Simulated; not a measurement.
Nudged elastic band of BNH$_{3}$SO (charge −1)

System: BNH$_{3}$SO, charge −1.
Method: RKS B3LYP/STO-3G.

It belongs to a series of runs on one base structure; here: band between the two ends.

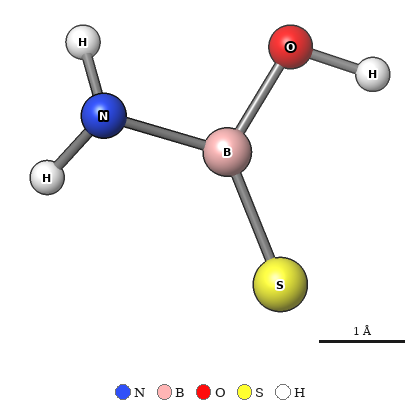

**Figure 1.** The input geometry (ball-and-stick view, seen on its broad side). Bond lengths as drawn: B–N 1.54 Å, B–O 1.46 Å, B–S 1.68 Å, H–N 1.06 Å and H–O 1.02 Å.

### The input
```yaml
crystal:
  periodic: [false, false, false]
  atoms:
    - { symbol: "N", position_ang: [-0.603548, 1.009005, 0.249207] }
    - { symbol: B, position_ang: [-0.089346, -0.423809, 0.035054] }
    - { symbol: O, position_ang: [1.338589, -0.374361, 0.315943] }
    - { symbol: S, position_ang: [-0.984581, -1.785174, -0.378083] }
    - { symbol: H, position_ang: [0.123632, 1.720502, -0.048369] }
    - { symbol: H, position_ang: [-1.413942, 1.206859, -0.398301] }
    - { symbol: H, position_ang: [1.629215, -1.353023, 0.224537] }
total_charge: -1
basis:
  gaussian: { orbitals: STO-3G }
hamiltonian:
  xc: b3lyp
neb:
  order_check: false
  images: 9
  f_tol: 0.03
  max_iterations: 60
  spring: 20.0
  final_atoms:
    - { symbol: "N", position_ang: [-0.70772903, 1.06767574, 0.25309126] }
    - { symbol: B, position_ang: [0.42621342, -0.01178267, 0.22305536] }
    - { symbol: O, position_ang: [1.64954935, 0.15314334, 0.48988161] }
    - { symbol: S, position_ang: [-0.43368935, -1.68781352, -0.23301053] }
    - { symbol: H, position_ang: [-0.26744511, 2.00172976, 0.0028352] }
    - { symbol: H, position_ang: [-1.36574512, 0.91409555, -0.5663802] }
    - { symbol: H, position_ang: [0.69886483, -2.43704919, -0.1694847] }
  initial_path:
    images:
      - { positions_ang: [[-0.603548, 1.009005, 0.249207], [-0.089346, -0.423809, 0.035054], [1.338589, -0.374361, 0.315943], [-0.984581, -1.785174, -0.378083], [0.123632, 1.720502, -0.048369], [-1.413942, 1.206859, -0.398301], [1.629215, -1.353023, 0.224537]] }
      - { positions_ang: [[-0.58652986, 1.00188309, 0.21404844], [-0.04450852, -0.40222266, 0.04106334], [1.37262688, -0.34451793, 0.3331385], [-0.92517654, -1.79081259, -0.36030705], [0.10553358, 1.73951246, -0.02807023], [-1.41469915, 1.18198699, -0.39123463], [1.49277261, -1.38583035, 0.19134963]] }
      - { positions_ang: [[-0.56951171, 0.99476118, 0.17888987], [0.00032895, -0.38063632, 0.04707268], [1.40666476, -0.31467486, 0.350334], [-0.86577208, -1.79645118, -0.34253109], [0.08743516, 1.75852292, -0.00777145], [-1.4154563, 1.15711498, -0.38416827], [1.35633022, -1.4186377, 0.15816226]] }
      - { positions_ang: [[-0.55249357, 0.98763926, 0.14373131], [0.04516643, -0.35904998, 0.05308203], [1.44070264, -0.28483179, 0.3675295], [-0.80636762, -1.80208978, -0.32475514], [0.06933674, 1.77753337, 0.01252732], [-1.41621345, 1.13224297, -0.3771019], [1.21988783, -1.45144506, 0.12497489]] }
      - { positions_ang: [[-0.53547542, 0.98051735, 0.10857274], [0.09000391, -0.33746365, 0.05909137], [1.47474052, -0.25498872, 0.384725], [-0.74696316, -1.80772837, -0.30697919], [0.05123833, 1.79654383, 0.03282609], [-1.4169706, 1.10737096, -0.37003554], [1.08344543, -1.48425241, 0.09178752]] }
      - { positions_ang: [[-0.51845728, 0.97339544, 0.07341418], [0.13484139, -0.31587731, 0.06510071], [1.5087784, -0.22514565, 0.4019205], [-0.6875587, -1.81336696, -0.28920324], [0.03313991, 1.81555429, 0.05312487], [-1.41772775, 1.08249895, -0.36296917], [0.94700304, -1.51705976, 0.05860015]] }
      - { positions_ang: [[-0.55631163, 0.9922515, 0.1093496], [0.19311579, -0.25505838, 0.09669164], [1.53693259, -0.14948785, 0.41951272], [-0.63678483, -1.78825627, -0.27796469], [-0.0269771, 1.85278938, 0.04306693], [-1.40733123, 1.04881827, -0.40365138], [0.8973754, -1.70105765, 0.01298318]] }
      - { positions_ang: [[-0.59416598, 1.01110756, 0.14528501], [0.2513902, -0.19423945, 0.12828257], [1.56508678, -0.07383005, 0.43710494], [-0.58601096, -1.76314559, -0.26672615], [-0.0870941, 1.89002448, 0.033009], [-1.3969347, 1.01513759, -0.44433359], [0.84774776, -1.88505553, -0.03263379]] }
      - { positions_ang: [[-0.63202033, 1.02996362, 0.18122043], [0.30966461, -0.13342052, 0.1598735], [1.59324097, 0.00182775, 0.45469717], [-0.53523709, -1.7380349, -0.25548761], [-0.1472111, 1.92725957, 0.02295106], [-1.38653818, 0.98145691, -0.48501579], [0.79812011, -2.06905342, -0.07825076]] }
      - { positions_ang: [[-0.66987468, 1.04881968, 0.21715585], [0.36793901, -0.0726016, 0.19146443], [1.62139516, 0.07748554, 0.47228939], [-0.48446322, -1.71292421, -0.24424907], [-0.2073281, 1.96449467, 0.01289313], [-1.37614165, 0.94777623, -0.525698], [0.74849247, -2.25305131, -0.12386773]] }
      - { positions_ang: [[-0.70772903, 1.06767574, 0.25309126], [0.42621342, -0.01178267, 0.22305536], [1.64954935, 0.15314334, 0.48988161], [-0.43368935, -1.68781352, -0.23301053], [-0.26744511, 2.00172976, 0.0028352], [-1.36574512, 0.91409555, -0.5663802], [0.69886483, -2.43704919, -0.1694847]] }
```

Launched with:
```bash
dft run input.yaml --threads 1 --pin off --max-ram 2048MiB --backend cpu --events-out ev --progress --plain --runs-dir out
```

### Output
```
Engine: dft, aarch64-unknown-linux-gnu
Functional definition: B3LYP
  parameter a0 = 0.2
  parameter ax = 0.72
  parameter ac = 0.81
  exchange = (1 - a0 - ax)*slater_x + ax*b88_x + a0*exact_x
  correlation = (1 - ac)*vwn_rpa_c + ac*lyp_c
383 factors; integrals over basis functions are off by at most 1.9e-5 eV
mean field evaluation 1: about -14917.5653 eV, gradient 2.0e1 eV
mean field evaluation 2: about -14912.5069 eV, gradient 4.6e1 eV
mean field evaluation 4: about -14919.5578 eV, gradient 1.5e0 eV
mean field evaluation 8: about -14919.5430 eV, gradient 3.7e-2 eV
mean field -14919.54302019 eV, -548.2830931624 hartree, gradient 8.4e-6 eV, S^2 0.000000; 0 other end points of the search recorded, 0 dependent functions left out
the calculation of the forces begins
reference -14919.54317859 eV, -548.2830989837 hartree; 20, 20 occupied and 7, 7 virtual orbitals, 383 factors
385 factors; integrals over basis functions are off by at most 3.1e-5 eV
mean field evaluation 16: about -14918.1214 eV, gradient 2.2e1 eV
mean field -14919.82340065 eV, -548.2933969545 hartree, gradient 1.8e-5 eV, S^2 0.000000; 0 other end points of the search recorded, 0 dependent functions left out
[... from here on the field's lines of each further geometry are left out, up to the last ...]
NEB iter   1: max|band force component| = 4.512e0 eV/Å  barrier→ = 2.2934 eV  barrier← = 2.5738 eV  Δτ_max = 0.1996 Å  (246 SCF iters)
NEB iter   2: max|band force component| = 2.730e0 eV/Å  barrier→ = 1.3383 eV  barrier← = 1.6187 eV  Δτ_max = 0.1941 Å  (253 SCF iters)
NEB iter   3: max|band force component| = 2.334e0 eV/Å  barrier→ = 1.4414 eV  barrier← = 1.7218 eV  Δτ_max = 0.1423 Å  (255 SCF iters)
NEB iter   4: max|band force component| = 8.245e-1 eV/Å  barrier→ = 1.1325 eV  barrier← = 1.4129 eV  Δτ_max = 0.0425 Å  (259 SCF iters)
NEB iter   5: max|band force component| = 6.282e-1 eV/Å  barrier→ = 1.0960 eV  barrier← = 1.3764 eV  CI = image 5  Δτ_max = 0.0841 Å  (236 SCF iters)
NEB iter   6: max|band force component| = 5.057e-1 eV/Å  barrier→ = 1.1206 eV  barrier← = 1.4010 eV  CI = image 5  Δτ_max = 0.0350 Å  (235 SCF iters)
NEB iter   7: max|band force component| = 4.115e-1 eV/Å  barrier→ = 1.1123 eV  barrier← = 1.3927 eV  CI = image 5  Δτ_max = 0.0416 Å  (231 SCF iters)
NEB iter   8: max|band force component| = 1.878e-1 eV/Å  barrier→ = 1.1066 eV  barrier← = 1.3870 eV  CI = image 5  Δτ_max = 0.0137 Å  (233 SCF iters)
NEB iter   9: max|band force component| = 1.361e-1 eV/Å  barrier→ = 1.1056 eV  barrier← = 1.3860 eV  CI = image 5  Δτ_max = 0.0045 Å  (231 SCF iters)
NEB iter  10: max|band force component| = 3.882e-2 eV/Å  barrier→ = 1.1054 eV  barrier← = 1.3857 eV  CI = image 5  Δτ_max = 0.0068 Å  (187 SCF iters)
NEB iter  11: max|band force component| = 2.999e-2 eV/Å  barrier→ = 1.1053 eV  barrier← = 1.3857 eV  CI = image 5  Δτ_max = 0.0107 Å  (219 SCF iters)
NEB iter  12: max|band force component| = 1.038e-1 eV/Å  barrier→ = 1.1053 eV  barrier← = 1.3857 eV  CI = image 5  Δτ_max = 0.0054 Å  (28 SCF iters)
NEB iter  13: max|band force component| = 6.520e-2 eV/Å  barrier→ = 1.1052 eV  barrier← = 1.3856 eV  CI = image 5  Δτ_max = 0.0041 Å  (181 SCF iters)
the calculation of the forces begins
reference -14919.77102978 eV, -548.2914723605 hartree; 20, 20 occupied and 7, 7 virtual orbitals, 385 factors
385 factors; integrals over basis functions are off by at most 2.5e-5 eV
mean field evaluation 1024: about -14916.8909 eV, gradient 2.0e1 eV
mean field -14918.43779760 eV, -548.2424769813 hartree, gradient 4.1e-5 eV, S^2 0.000000; 1 other end points of the search recorded, 0 dependent functions left out
the calculation of the forces begins
reference -14918.43794788 eV, -548.2424825041 hartree; 20, 20 occupied and 7, 7 virtual orbitals, 385 factors
NEB iter  14: max|band force component| = 2.144e-2 eV/Å  barrier→ = 1.1052 eV  barrier← = 1.3856 eV  CI = image 5  Δτ_max = 0.0000 Å  (390 SCF iters)
```

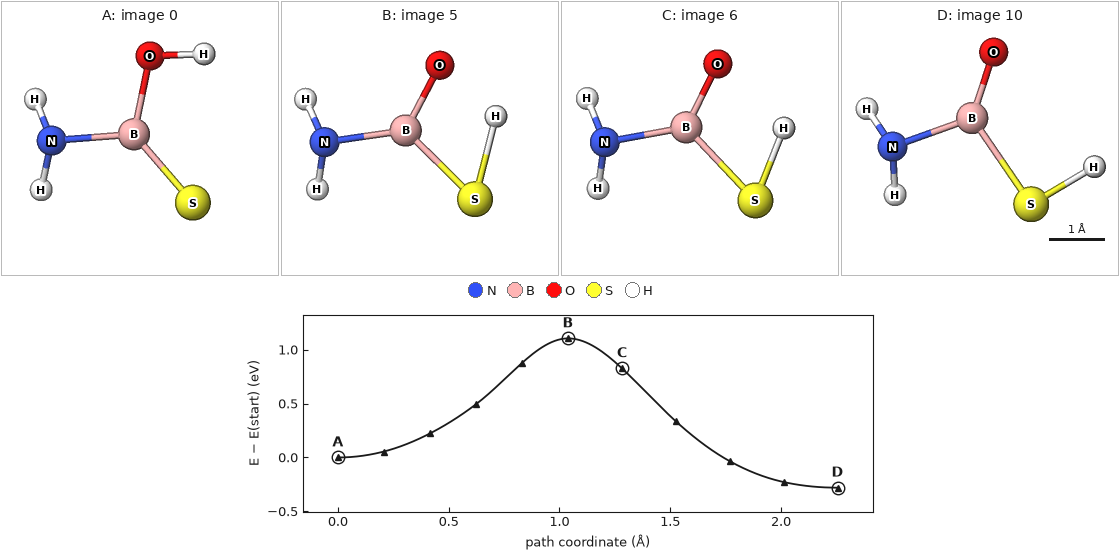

**Figure 2.** Images of the last band (counted from 0; ball-and-stick, seen at a tilt) above the energy along the path; the line is a cubic interpolation that uses the forces. The highest image is number 5, 1.105 eV above the start and 1.386 eV above the end (the climbing image); the end lies 0.280 eV below the start. The path is 2.26 Å long. The band converged in 14 iterations.

```
Total energy: -14918.43794788 eV, -548.2424825041 hartree
Atom 0 at    -0.640205     1.095536     0.254940 Å, force    -0.000113    -0.000574    -0.000103 eV/Å
Atom 1 at     0.128470    -0.214063     0.117602 Å, force     0.000463     0.003717     0.000485 eV/Å
Atom 2 at     1.446421    -0.377744     0.315857 Å, force    -0.000681    -0.001427    -0.000312 eV/Å
Atom 3 at    -0.524236    -1.875911    -0.250879 Å, force    -0.000089    -0.002146    -0.000013 eV/Å
Atom 4 at    -0.007012     1.907045     0.005671 Å, force     0.000142     0.000113     0.000244 eV/Å
Atom 5 at    -1.396537     1.158710    -0.481482 Å, force     0.000200    -0.000148    -0.000149 eV/Å
Atom 6 at     0.993119    -1.693573     0.038279 Å, force     0.000079     0.000465    -0.000152 eV/Å
Dipole moment:    -0.150095     0.152850    -0.278278 e Å
this run last wrote the band of iteration 14 to [file]; this run last wrote the band within `neb.f_tol` of iteration 11 to [file]
```

### The last band as extended XYZ (Å, eV, eV/Å)
```
7
Properties=species:S:1:pos:R:3:forces:R:3 image=0 energy=-14919.54302
N    -0.6035    1.0090    0.2492   -0.0056   0.0136   0.0052
B    -0.0893   -0.4238    0.0351    0.0026  -0.0093  -0.0022
O     1.3386   -0.3744    0.3159    0.0100  -0.0154  -0.0008
S    -0.9846   -1.7852   -0.3781    0.0013  -0.0024  -0.0017
H     0.1236    1.7205   -0.0484    0.0008  -0.0020  -0.0028
H    -1.4139    1.2069   -0.3983   -0.0003  -0.0002   0.0005
H     1.6292   -1.3530    0.2245   -0.0088   0.0157   0.0018
7
Properties=species:S:1:pos:R:3:forces:R:3 image=1 energy=-14919.48767
N    -0.6085    1.0279    0.2392    0.0145  -0.0446   0.0109
B    -0.0541   -0.3870    0.0462   -0.0887  -0.1097  -0.0512
O     1.3747   -0.4090    0.3131   -0.0799   0.0886   0.0075
S    -0.8959   -1.7960   -0.3411   -0.2718   0.0515  -0.0688
H     0.0767    1.7948   -0.0172    0.0899  -0.1320  -0.0415
H    -1.4100    1.1873   -0.4283   -0.0121   0.0331   0.0498
H     1.5172   -1.4181    0.1882    0.3481   0.1130   0.0932
7
Properties=species:S:1:pos:R:3:forces:R:3 image=2 energy=-14919.32000
N    -0.6124    1.0476    0.2376    0.0358  -0.0836  -0.0087
B    -0.0197   -0.3470    0.0615   -0.2070  -0.2315  -0.1083
O     1.4038   -0.4412    0.3105   -0.1058   0.1244   0.0195
S    -0.7919   -1.8136   -0.3113   -0.5554   0.1197  -0.1140
H     0.0426    1.8448   -0.0034    0.1374  -0.1787  -0.0462
H    -1.4054    1.1739   -0.4466   -0.0261   0.0514   0.0800
H     1.3831   -1.4644    0.1518    0.7212   0.1983   0.1777
7
Properties=species:S:1:pos:R:3:forces:R:3 image=3 energy=-14919.04896
N    -0.6186    1.0662    0.2406    0.0905  -0.1140  -0.0391
B     0.0198   -0.3039    0.0798   -0.4132  -0.3680  -0.1745
O     1.4256   -0.4658    0.3064   -0.0749  -0.1421  -0.0042
S    -0.6843   -1.8355   -0.2845   -0.7663   0.1872  -0.1336
H     0.0167    1.8794    0.0031    0.1472  -0.1581  -0.0326
H    -1.4006    1.1634   -0.4614   -0.0237   0.0458   0.1008
H     1.2414   -1.5039    0.1161    1.0405   0.5493   0.2832
7
Properties=species:S:1:pos:R:3:forces:R:3 image=4 energy=-14918.66582
N    -0.6290    1.0831    0.2473    0.1362  -0.0968  -0.0634
B     0.0714   -0.2559    0.0998   -0.5413  -0.3805  -0.1739
O     1.4377   -0.4498    0.3073   -0.0751  -0.7069  -0.0984
S    -0.5858   -1.8592   -0.2636   -0.6230   0.1602  -0.1017
H    -0.0010    1.8999    0.0053    0.0982  -0.0689  -0.0081
H    -1.3978    1.1574   -0.4737    0.0046   0.0148   0.0962
H     1.1045   -1.5754    0.0776    1.0005   1.0781   0.3493
7
Properties=species:S:1:pos:R:3:forces:R:3 image=5 energy=-14918.43780
N    -0.6402    1.0955    0.2549   -0.0001  -0.0006  -0.0001
B     0.1285   -0.2141    0.1176    0.0005   0.0037   0.0005
O     1.4464   -0.3777    0.3159   -0.0007  -0.0014  -0.0003
S    -0.5242   -1.8759   -0.2509   -0.0001  -0.0021   0.0000
H    -0.0070    1.9070    0.0057    0.0001   0.0001   0.0002
H    -1.3965    1.1587   -0.4815    0.0002  -0.0001  -0.0001
H     0.9931   -1.6936    0.0383    0.0001   0.0005  -0.0002
7
Properties=species:S:1:pos:R:3:forces:R:3 image=6 energy=-14918.71563
N    -0.6690    1.0989    0.2609   -0.1633   0.0646   0.0573
B     0.1960   -0.1678    0.1377    0.5340   0.3769   0.1591
O     1.4693   -0.2561    0.3396    0.1752   0.8961   0.1518
S    -0.4758   -1.8787   -0.2461    0.2758  -0.0025   0.0630
H    -0.0354    1.9118    0.0081   -0.1245   0.0374   0.0104
H    -1.4051    1.1454   -0.4995   -0.0193  -0.0343  -0.1086
H     0.9200   -1.8535   -0.0006   -0.6779  -1.3381  -0.3330
7
Properties=species:S:1:pos:R:3:forces:R:3 image=7 energy=-14919.20724
N    -0.6938    1.0982    0.2629   -0.1240   0.0281   0.0273
B     0.2510   -0.1269    0.1560    0.4183   0.3206   0.1360
O     1.5028   -0.1334    0.3690    0.2658   0.8744   0.1687
S    -0.4576   -1.8550   -0.2440    0.0342   0.1976   0.0545
H    -0.0720    1.9228    0.0141   -0.1889   0.0852   0.0302
H    -1.4095    1.1242   -0.5206    0.0030  -0.0990  -0.1128
H     0.8791   -2.0299   -0.0374   -0.4084  -1.4070  -0.3039
7
Properties=species:S:1:pos:R:3:forces:R:3 image=8 energy=-14919.57745
N    -0.7108    1.0924    0.2610   -0.0415  -0.0090  -0.0022
B     0.3026   -0.0908    0.1730    0.2469   0.1765   0.0766
O     1.5444   -0.0198    0.3996    0.2025   0.4939   0.1065
S    -0.4479   -1.8102   -0.2388   -0.0150   0.2179   0.0458
H    -0.1213    1.9438    0.0235   -0.1793   0.1011   0.0375
H    -1.4060    1.0874   -0.5433    0.0368  -0.1373  -0.0750
H     0.8390   -2.2028   -0.0749   -0.2504  -0.8430  -0.1892
7
Properties=species:S:1:pos:R:3:forces:R:3 image=9 energy=-14919.77088
N    -0.7179    1.0792    0.2558    0.0025  -0.0174  -0.0045
B     0.3620   -0.0528    0.1915    0.1191   0.0766   0.0317
O     1.5948    0.0809    0.4325    0.1007   0.1772   0.0467
S    -0.4389   -1.7550   -0.2319   -0.0037   0.1095   0.0222
H    -0.1890    1.9737    0.0348   -0.1108   0.0604   0.0206
H    -1.3876    1.0233   -0.5682    0.0420  -0.1107  -0.0335
H     0.7765   -2.3493   -0.1145   -0.1499  -0.2956  -0.0833
7
Properties=species:S:1:pos:R:3:forces:R:3 image=10 energy=-14919.82340
N    -0.7077    1.0677    0.2531    0.0119   0.0073   0.0039
B     0.4262   -0.0118    0.2231    0.0048   0.0015  -0.0002
O     1.6495    0.1531    0.4899   -0.0023  -0.0003   0.0001
S    -0.4337   -1.6878   -0.2330   -0.0029   0.0008   0.0000
H    -0.2674    2.0017    0.0028   -0.0121  -0.0107   0.0005
H    -1.3657    0.9141   -0.5664    0.0002   0.0028  -0.0045
H     0.6989   -2.4370   -0.1695    0.0003  -0.0014   0.0003
```

### Key numbers

| quantity | value |
| --- | --- |
| outcome | converged |
| highest image above the start | 1.105 eV |
| highest image above the end | 1.386 eV |
| hardware | 1 thread of Arm Neoverse V1, 24 GiB of memory available, shared host |
| wall time | 2.3 min |
| peak memory | 0.086 GiB |

### Remarks

Whether the highest image is a saddle point, and of what order, was not checked.
